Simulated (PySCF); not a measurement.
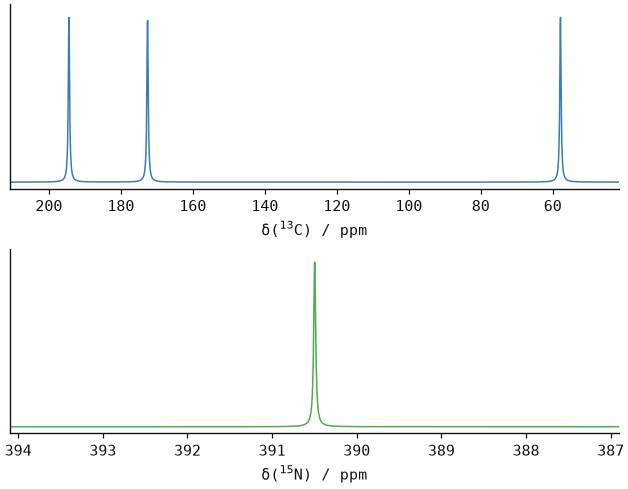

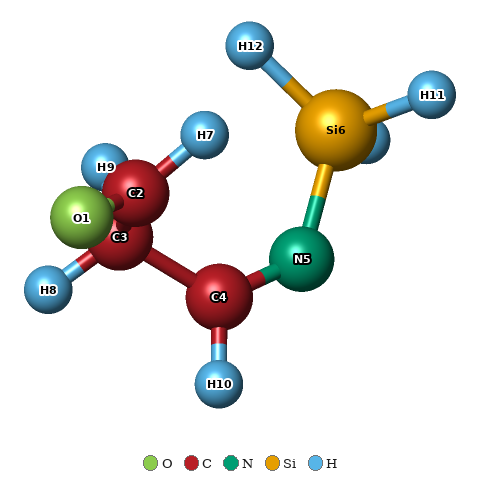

Spectrum and numbered structure of C₃H₇NOSi, SMILES O=CC/C=N\[SiH3]. GIAO shifts, WP04/pcSseg-1 with PySCF 2.14.0, at a PBE0-D3(BJ)/def2-SVP geometry (no frequency check), against TMS for ¹³C and NH₃ for ¹⁵N computed at the same level (¹⁵N: a single molecule, while the usual scales start at liquid NH₃ or nitromethane; multiply bonded nitrogen can come out tens of ppm too deshielded). Gas phase, fully decoupled, line heights follow the number of nuclei, widths are arbitrary (no quadrupolar broadening); values of one conformer, averaged over nuclei that symmetry, rotation about single bonds or inversion at nitrogen exchange, these motions taken as fast; other conformers aren't averaged in.

Assign the ¹³C signals to the numbered atoms.

```
δ (ppm)  nuclei  atoms
  194.4       1     C2
  172.6       1     C4
   57.9       1     C3
```

Where does the ¹⁵N line lie?

At 390.5 ppm (N5).

The WP04/pcSseg-1 NMR shielding run behind this (13 atoms in its input) took 12 s (wall time) on one thread of Arm Neoverse V1, with a peak memory of 0.74 GiB. The host was shared, so the time is rough.
